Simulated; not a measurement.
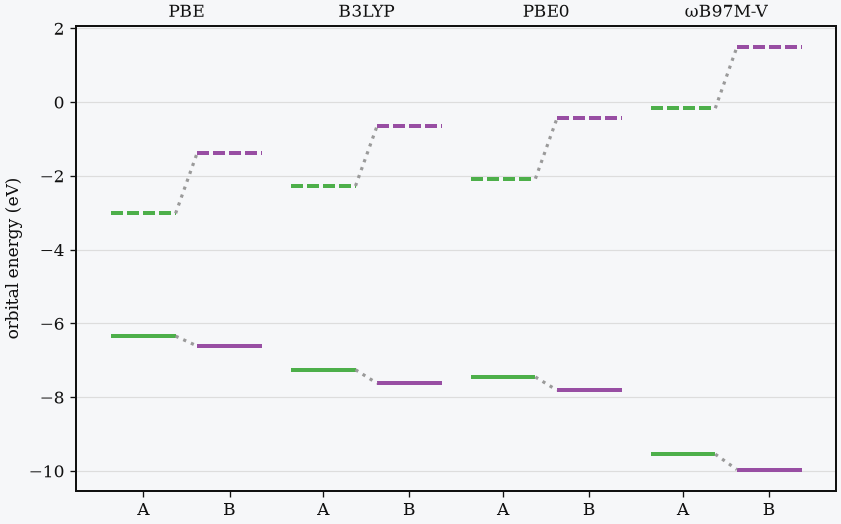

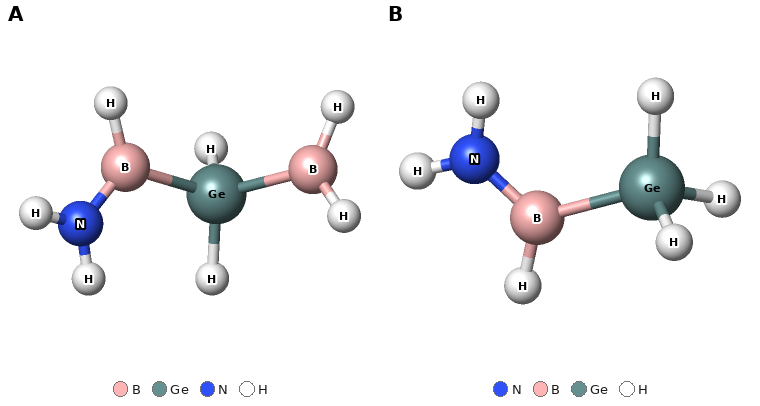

One change: A, B₂GeNH₇ (SMILES [BH2][GeH2][BH]N), becomes B, BGeNH₆ (SMILES N[BH][GeH3]). BH₂ on Ge is replaced by H. HOMO (solid) and LUMO (dashed) computed in def2-TZVPP at PBE0-D4/def2-TZVP geometries, both minima by their frequencies, gas phase. Empty levels above zero depend strongly on the basis.

**What does the change do to HOMO and LUMO?**

PBE: the HOMO falls by 0.27 eV, the LUMO rises by 1.64 eV, and the separation goes from 3.33 to 5.24 eV. B3LYP: the HOMO falls by 0.37 eV, the LUMO rises by 1.63 eV, and the separation goes from 4.98 to 6.98 eV. PBE0: the HOMO falls by 0.36 eV, the LUMO rises by 1.64 eV, and the separation goes from 5.38 to 7.37 eV. ωB97M-V: the HOMO falls by 0.42 eV, the LUMO rises by 1.66 eV, and the separation goes from 9.38 to 11.45 eV.

**Do the functionals agree on the effect?**

They agree on the direction for both levels; the HOMO shift lies between −0.42 and −0.27 eV and the LUMO shift between 1.63 and 1.66 eV, while the separations themselves differ by up to 6.2 eV between functionals.

Known limits of this run: one conformer of each flexible molecule.
